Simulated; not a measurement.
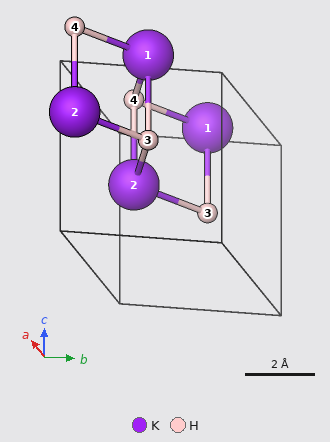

**Figure 1.** The structure (ball-and-stick view of the cell of the calculation, repeated 2 × 1 × 1, seen at an oblique angle; atoms are numbered from 1 in the order of the input). An atom can appear more than once, as a periodic image. Near neighbours in the periodic cell (some may lie outside the picture): K has 5 H at 2.74 to 2.81 Å; H has 5 K at 2.74 to 2.81 Å.

## Single-point calculation, with input and output: KH (part 1 of 2)

- system: KH (P6₃/mmc, 4 atoms in the cell)
- method: DFT, LC-wPBE, plane waves, PAW, no spin polarisation

The structure was built on a prototype by a generator. The geometry comes from this level: r2SCAN. Figures and captions count atoms from 1; the log counts them from 0 in places.

The input
```yaml
crystal:
  lattice:
    - [4.7372069503, 0.0, 0.0]
    - [-2.3686034752, 4.1025415619, 0.0]
    - [0.0, 0.0, 5.6235538979]
  atoms:
    - { symbol: K, position: [0.3333333333, 0.6666666667, -0.0625024975] }
    - { symbol: K, position: [0.6666666667, 0.3333333333, 0.4374975025] }
    - { symbol: H, position: [0.3333333333, 0.6666666667, 0.4375024975] }
    - { symbol: H, position: [0.6666666667, 0.3333333333, 0.9375024975] }
kpoints:
  mp_grid: { grid: [6, 6, 4] }
hamiltonian:
  xc: lc_wpbe
scf:
  occupations: { method: fixed }
  n_extra_bands: 5
output:
  forces: true
  stress: true
  eigenvalues: true
  write_density: true
  write_potential: true
  elf: true
  volumetric_format: npy
```

Machine: 2 threads of Arm Neoverse V1, 24 GiB of memory available, shared host.

Command:
```bash
dft run input.yaml --threads 2 --pin off --max-ram 2211MiB --backend cpu --events-out ev --progress --plain --runs-dir out
```

What the program printed
```
Warning: the atoms were moved onto the symmetric positions of the space group found under crystal.symmetry.tolerance 1.0e-5 (fractional; no operation is sought that the atoms, as they stand in a round, miss by more than twice it, and no atom is moved by as much as it), and the run uses the moved positions. Before a round's move an operation carried an atom to 2.81e-5 Å from where it should land, the largest such distance. Atom 0 (counting from 0) moved farthest, by 1.40e-5 Å; the longest move in fractions of the cell, of whichever atom, is 0.24 of the tolerance, in 1 round. To run the atoms as typed, lower crystal.symmetry.tolerance until the operations that they miss are no longer found, or set crystal.symmetry.detect: false (a key that needs symmetry detection or time reversal refuses this as the deck is read). The positions used, in the order of the run's atom list: position: [0.3333333333333333, 0.6666666666666666, -0.06249999999999997]; position: [0.6666666666666666, 0.3333333333333333, 0.4375]; position: [0.3333333333333333, 0.6666666666666666, 0.4375]; position: [0.6666666666666666, 0.3333333333333333, 0.9375]; The lattice was moved too: crystal.lattice keeps the space group found at crystal.symmetry.tolerance 1.0e-5 only nearly: the operation that it misses by the most changes a squared length by the fraction 3.08e-11. The run uses the lattice that is a stretch of the typed one, with no rotation, onto the one that keeps every operation to a double's rounding (on a very oblique basis the stretch itself rounds by more); the deck's lattice vector that moved farthest moved by 3.85e-11 Å. To run the lattice as typed, set crystal.symmetry.detect: false, as for the atoms. crystal.lattice made exact, in Å and degrees: [[4.737206950274593, 2.8867617030335592e-11, 0.0], [-2.368603475162296, 4.10254156190757, 0.0], [0.0, 0.0, 5.6235538979]]. Pasted over the deck's crystal.lattice, beside positions in fractional coordinates, it runs the same cell (given as lengths and angles, that cell in the form's own orientation, a rigid turn of the misfit's size from the one run here, for which a checkpoint.post_process_only pass over this run's state can be refused: where this run relaxes nothing, give such a pass this deck's own crystal.lattice, as typed; behind a relaxation, as crystal.lattice, the state's own cell, identity.cell in its checkpoint.json), and a matrix so pasted ends this notice, except on a very skew basis of the lattice, where the rounding of the pasted numbers themselves can read as a misfit: the cell is then moved again, and that move is told again. The lattice as run is in this notice's lattice.as_run_ang field (Run.prep()["deck_notices"] in Python, the deck_notice line of an events file, deck_notices of dft run --dry-run=json, or deck_notices in record.json in the deck's checkpoint.write directory).
Warning: output.stress: scf.convergence.dr2_threshold = 1e-7 eV (the SCF's general default) is looser than the 4e-10 eV advised for a printed stress (1e-10 eV for each atom of the cell: 4). What an SCF threshold leaves in a stress goes as its square root, and in the free energy as the threshold itself, and one threshold admits the most on a small cell: of the crystals measured, under no hybrid functional and no lock of the moments, on runs that ended without the residual-converged pass, on stresses that held no estimate of that error, the worst erred by over 100 MPa in a component at 1e-7 eV an atom and by under 5 at 1e-10. Set scf.convergence.dr2_threshold to 4e-10 eV or tighter. The threshold is an SCF's pass mark: one that does not reach it within its budget of iterations ends unconverged, or closes short of it on a stop that the run arms, and scf.convergence.dr2_threshold's page says what that costs each kind of run
Warning: output.stress: scf.exx.energy_threshold = 1e-6 eV is looser than the 4e-8 eV advised for a stress under a hybrid functional (1e-8 eV for each atom of the cell: 4). Every SCF of the exchange loop can meet its threshold on dr2 while the loop round them stops early: no threshold on dr2 bounds what that leaves in the stress. Set scf.exx.energy_threshold to 4e-8 eV or tighter. The threshold is the loop's pass mark: a loop that does not reach it within its budget of cycles ends unconverged, and scf.exx.energy_threshold's page has the law
scf.n_extra_bands = 5 over 10 filled bands (N_el = 20.0): the run solves 15 bands
Engine: dft, aarch64-unknown-linux-gnu
Pseudopotentials: kind: paw
Pseudopotential: K, paw, valence charge 9, recommended cutoff 420 eV (normal), K.paw
Pseudopotential: H, paw, valence charge 1, recommended cutoff 420 eV (normal), H.paw
Functional definition: LC-wPBE
  parameter omega = 0.4/bohr
  exchange = pbe_x_sr(omega) + exact_x_lr(omega)
  correlation = pbe_c
davidson cushion auto → on  (no smearing: the cushion is to keep the highest requested band from converging to the state above it; pin scf.eigensolver.cushion to override)
Crystal: 4 atoms, lattice volume = 109.291 Å³
Basis set: ecut = 420 eV, 2089 PW (Γ), exchange–correlation on 64×64×80 points (8 copies of the dense FFT grid, shifted against one another)
Bands: 15, of which v1, the nominal top of the filled ones, is band 10 counted from 1 (9 counted from 0)
Symmetry: 24 space group operations
Space group: P63/mmc (ITA 194), of the structure as read, at distance tolerance 4.8e-5 Å
k-points: 21 of 144
Non-local potential: K, projectors of the file, l = 0: 3, l = 1: 2, l = 2: 2
Non-local potential: H, projectors of the file, l = 0: 2, l = 1: 1
PAW form: soft (Blöchl's): semilocal exchange-correlation on the pseudo side does not see the compensation charge
PAW frozen core: K, regenerated for the run's functional, and the local potential with it (the file was generated under x = pbe(κ = 0.804, μ = 0.2195149727645171), c = pbe(β = 0.06672455060314922))
PAW one-centre angular grid: K, 110 points (default); XC on 64 Gauss nodes
PAW one-centre angular grid: H, 110 points (default); XC on 64 Gauss nodes
Initial density: superposition of atomic densities (neutral atoms: chi_scale 0, normalization atom), corrected by the library's trained network
Initial wavefunctions: pseudopotential atomic-orbital guess
Functional: x = pbe(κ = 0.804, μ = 0.2195149727645171), c = pbe(β = 0.06672455060314922), warm-up for x = pbe(κ = 0.804, μ = 0.2195149727645171) + 1 (exact − pbe) at long range (ω = 0.7558904498503081 Å⁻¹), c = pbe(β = 0.06672455060314922)
SCF iter   1: F=—  HF=-3107.996542 eV  |F-HF|=—  |Δ(HF+E_count)|=         —  Δρ=8.76e-4  dr2=1.82e-3  ethr=1.77e-3  ⟨swp⟩=13.8  Hψ=1901  notcnv=0
preconditioner: auto → none  [insulator: Δε(μ)=3.446 eV  Ē_g=15.211 eV  n_scr=20 (ndim 8)  ℏωp=14.2 eV  f_vac=0.167]
SCF iter   2: F=-3107.998690 eV  HF=-3107.998102 eV  |F-HF|=5.88e-4  |Δ(HF+E_count)|=   1.56e-3  Δρ=3.27e-4  dr2=2.87e-4  ethr=9.08e-6  ⟨swp⟩=6.2  Hψ=1226  notcnv=0  defer=9
SCF 1 stopped early in 2 iterations: F = -3107.998690 eV  dr2 = 2.87e-4
  greatest PAW one-centre occupation: 0.988 electrons in one spin orbital (limit 2), on the K atom at site 1 (counted from 0), in its partial waves of l = 0
Initial density: handed on by an earlier stage of this run
Initial wavefunctions: those handed on with the density
Functional: x = pbe(κ = 0.804, μ = 0.2195149727645171) + 1 (exact − pbe) at long range (ω = 0.7558904498503081 Å⁻¹), c = pbe(β = 0.06672455060314922)
Exchange kernel: α = 0.0000 at short range, 1.0000 at long range (ω = 0.7559 Å⁻¹), several ranges, Wigner–Seitz truncation, v(0) = 21494.2641 eV·Å³, q-mesh 6×6×4, nearest image of the exchange supercell L = 22.49 Å, pair-density grid 27×27×32, without the augmentation charges, whose exchange is taken in its separable form by FFT convolution over the k-point mesh (sized by the pseudopotential files, none under that of scf.exx.ecutfock_ratio: 2, 30×30×40 at the most), smooth part of the exact exchange by density-matrix convolution
Frozen-core exchange: fock
SCF iter   1: F=—  HF=-3112.466022 eV  |F-HF|=—  |Δ(HF+E_count)|=         —  Δρ=1.71e-3  dr2=4.11e-3  ethr=1.44e-5  ⟨swp⟩=8.9  Hψ=1713  notcnv=0
preconditioner: auto → none  [insulator: Δε(μ)=9.269 eV  Ē_g=22.720 eV  n_scr=20 (ndim 8)  ℏωp=14.2 eV  f_vac=0.171]
SCF iter   2: F=—  HF=-3112.465586 eV  |F-HF|=—  |Δ(HF+E_count)|=   4.36e-4  Δρ=8.31e-4  dr2=7.37e-3  ethr=1.44e-5  ⟨swp⟩=3.0  Hψ=862  notcnv=0
SCF iter   3: F=—  HF=-3112.494593 eV  |F-HF|=—  |Δ(HF+E_count)|=   2.90e-2  Δρ=5.41e-4  dr2=1.27e-3  ethr=3.14e-6  ⟨swp⟩=5.1  Hψ=1263  notcnv=0  defer=1
SCF iter   4: F=—  HF=-3112.496750 eV  |F-HF|=—  |Δ(HF+E_count)|=   2.16e-3  Δρ=2.67e-4  dr2=2.10e-4  ethr=2.66e-6  ⟨swp⟩=4.1  Hψ=935  notcnv=0
SCF iter   5: F=-3112.496939 eV  HF=-3112.496934 eV  |F-HF|=5.80e-6  |Δ(HF+E_count)|=   1.84e-4  Δρ=1.09e-4  dr2=2.54e-5  ethr=6.32e-7  ⟨swp⟩=4.2  Hψ=927  notcnv=0
SCF 2 stopped early in 5 iterations: F = -3112.496939 eV  dr2 = 2.54e-5
  greatest PAW one-centre occupation: 0.987 electrons in one spin orbital (limit 2), on the K atom at site 1 (counted from 0), in its partial waves of l = 0
hybrid outer 1: dexx = +4.237e-2 eV, tail = 7.68e-5 eV
Exchange kernel: α = 0.0000 at short range, 1.0000 at long range (ω = 0.7559 Å⁻¹), several ranges, Wigner–Seitz truncation, v(0) = 21494.2641 eV·Å³, q-mesh 6×6×4, nearest image of the exchange supercell L = 22.49 Å, pair-density grid 27×27×32, without the augmentation charges, whose exchange is taken in its separable form by FFT convolution over the k-point mesh (sized by the pseudopotential files, none under that of scf.exx.ecutfock_ratio: 2, 30×30×40 at the most), smooth part of the exact exchange by density-matrix convolution
Frozen-core exchange: fock
SCF iter   1: F=—  HF=-3112.497075 eV  |F-HF|=—  |Δ(HF+E_count)|=         —  Δρ=3.85e-5  dr2=2.78e-6  ethr=1.92e-6  ⟨swp⟩=3.0  Hψ=816  notcnv=0
preconditioner: auto → none  [insulator: Δε(μ)=9.445 eV  Ē_g=22.800 eV  n_scr=20 (ndim 8)  ℏωp=14.2 eV  f_vac=0.191]
SCF iter   2: F=—  HF=-3112.497079 eV  |F-HF|=—  |Δ(HF+E_count)|=   4.00e-6  Δρ=2.10e-5  dr2=5.60e-7  ethr=7.47e-9  ⟨swp⟩=5.1  Hψ=1082  notcnv=0  defer=11
SCF iter   3: F=—  HF=-3112.497080 eV  |F-HF|=—  |Δ(HF+E_count)|=   8.19e-7  Δρ=6.84e-6  dr2=8.18e-8  ethr=1.75e-9  ⟨swp⟩=5.1  Hψ=1169  notcnv=0  defer=2
SCF iter   4: F=—  HF=-3112.497080 eV  |F-HF|=—  |Δ(HF+E_count)|=   1.51e-8  Δρ=2.49e-6  dr2=1.59e-8  ethr=3.34e-10  ⟨swp⟩=4.2  Hψ=926  notcnv=0  defer=2
iter 5 solved again at ethr=2.16e-12 eV; its pass at ethr=5.85e-11 eV (dr2=4.32e-10 eV) is discarded
SCF iter   5: F=-3112.497080 eV  HF=-3112.497080 eV  |F-HF|=9.87e-11  |Δ(HF+E_count)|=   1.49e-8  Δρ=6.90e-7  dr2=5.45e-10  ethr=2.16e-12  ⟨swp⟩=3.9  Hψ=1891  notcnv=0  defer=32
SCF 3 converged in 5 iterations: F = -3112.497080 eV  dr2 = 5.45e-10
  Residual-converged pass: ⟨swp⟩=2.0  Hψ=591  notcnv=0  max |occ|·‖R‖ = 2.3e-6 eV (tolerance 2.4e-6 eV)  dr2=5.48e-10  dr2_onsite=3.47e-12  max |Δocc| = 0.0e0
```

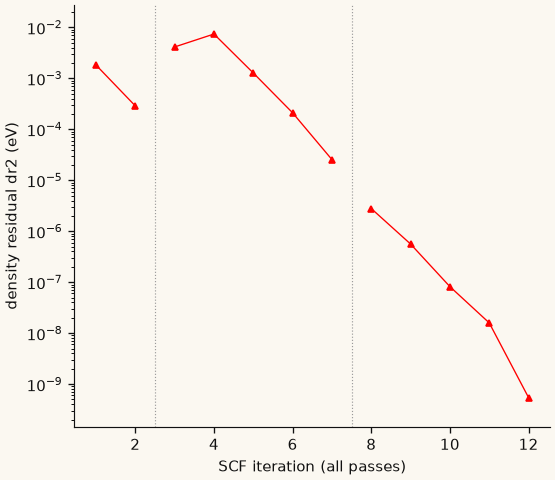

**Figure 2.** Convergence of the self-consistent field: density residual dr2 against the SCF iteration. The run starts with a semilocal functional; after that each stretch between dotted lines is one SCF of the hybrid functional between two exact rebuilds of the exchange operator by the outer loop. Early passes are stopped at a loose threshold. The passes take 2, 5 and 5 iterations.

Run time: the LC-wPBE single point behind this (4 atoms in its input) needed 57 s on 2 threads of Arm Neoverse V1. The machine was shared with other jobs. The program was a development build.
